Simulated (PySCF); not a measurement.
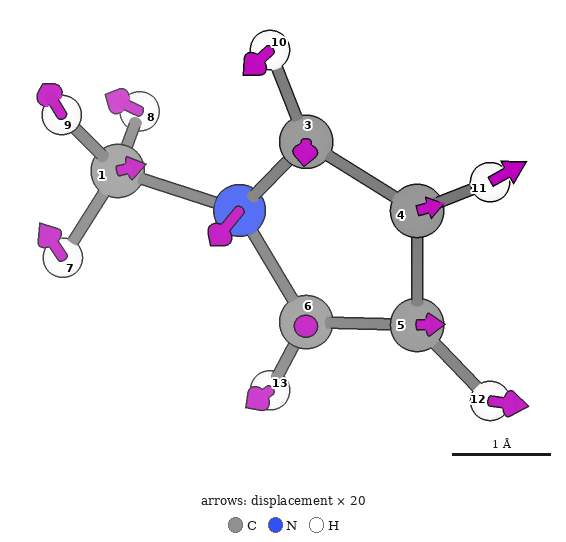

This is a relaxation of C5H7N. The starting structure is drawn; purple arrows show the displacements, magnified 20 times. The two geometries are superimposed by the best rigid fit.

The picture is a ball-and-stick view, seen from a free direction.

The start comes from MMFF94s.

The calculation used PySCF 2.14.0, density-fitted response routines, PBE0-D3(BJ)/def2-SVP geometry optimisation, gas phase. 

> What happened in the run?

The atom that moves furthest after the best rigid fit is the N atom (0.037 Å). Largest moves by element: N 0.037 Å, H 0.033 Å, C 0.018 Å. Near-neighbour distances that change, for instance: C–H 1.082 → 1.088 Å, C–H 1.093 → 1.099 Å, C–N 1.444 → 1.439 Å, C–C 1.415 → 1.420 Å. Among the angles between lasting bonds that change: N–C–H 108.1° → 111.9°. Over 7 geometry steps the energy falls by 0.028 eV. The largest force component goes from 0.7 to 0.012 eV/Å. The run took of the order of 26 core-seconds on a shared host.
